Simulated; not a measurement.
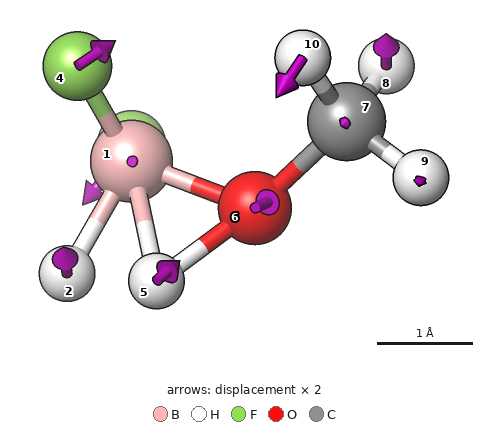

A constrained relaxation of CH5BF2O. The starting structure is drawn; purple arrows show the displacements, magnified 2 times. The two geometries are superimposed by the best rigid fit.

Style: ball-and-stick. Shown at a tilt.

The reaction that was planned forms B1–O6, H2–H5 and breaks B1–H2, H5–O6 (atoms numbered from 1 in input order).

Level of theory: RKS PBE0-D4/def2-SVP. (held fixed: the distance between atoms 1 (B) and 6 (O), the distance between atoms 2 (H) and 5 (H), the distance between atoms 1 (B) and 2 (H), the distance between atoms 5 (H) and 6 (O), counting from 1; force threshold 0.04 eV/Å; at most 150 steps)

Question: Which element moves most?

Answer: Fluorine: up to 0.42 Å, against 0.28 Å for oxygen.

Question: What happened in the run?

Answer: The largest move after the best rigid fit is that of an F atom, 0.42 Å. By element the largest moves are F 0.42 Å, O 0.28 Å, H 0.28 Å, C 0.05 Å, B 0.04 Å. Near-neighbour distances that change, for instance: B–H 1.622 → 1.489 Å, C–H 1.091 → 1.101 Å, C–O 1.427 → 1.418 Å, B–F 1.343 → 1.348 Å. Bond angles that change, for instance: H–B–F 112.4° → 105.2°, H–B–O 91.8° → 98.5°, F–B–F 114.6° → 117.7°. Among other motions, groups turn about B–O by about 25°. After 6 accepted moves (7 points after the start) the energy has fallen by 0.156 eV. The largest force component left free by the constraints goes from 0.73 to 0.028 eV/Å. The line search rejected the trial step at point 6 of the run, counted from 0. Cost: 26 s on 4 threads of Intel Xeon @ 2.50GHz, with other jobs on the host.
